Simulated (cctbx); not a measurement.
# What bonding does to the structure factors of TiRh

TiRh, cubic, space group Pm3̄m (No. 221); a = 3.116 Å. Static structure factors of the conventional cell, from a PBE density from GPAW (a 450 eV cutoff and 8 × 8 × 8 k-points), are set against those of free spherical atoms at the same places. The cell and the atoms were relaxed with PBE first. The right panel gives the relative changes of the structure factors for X-rays and for electrons, without the weakest reflections.

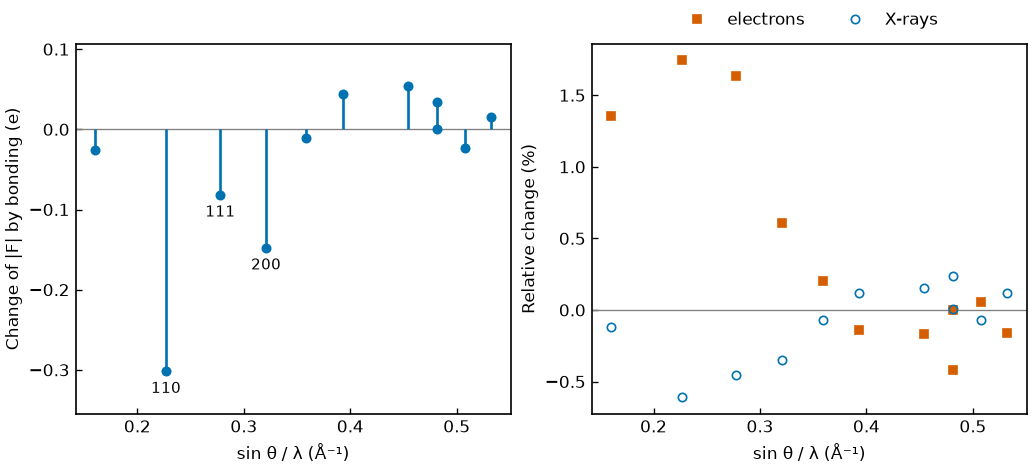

Among the reflections shown the largest change is on 110: |F| goes from 49.68 to 49.38 e, a change of −0.6 %. Electrons feel the nuclei and the electrons together, and at low angles the two nearly cancel, so the same change of density weighs more: for electrons the structure factor of 110 changes by 1.7 %, for X-rays by −0.6 %.

Whether TiRh takes this structure at room conditions isn't tested here.

Unless a measurement is named, the values are calculated.

Wall times in the study that this comes from, which may hold more runs than are used here (TiRh), on shared hosts:

| program | run | level | atoms | k-mesh | cutoff | hardware | wall time |
| --- | --- | --- | --- | --- | --- | --- | --- |
| GPAW | SCF and density | PBE | 2 | 8×8×8 | 450 eV | 4 MPI ranks of Arm Neoverse V2 | 5.8 s |
| cctbx | structure factors | – | – | – | – | 1 thread of Arm Neoverse V2 | 0.26 s |

Each time is that of one step. Some steps read the files of earlier runs, which need not all be listed here.
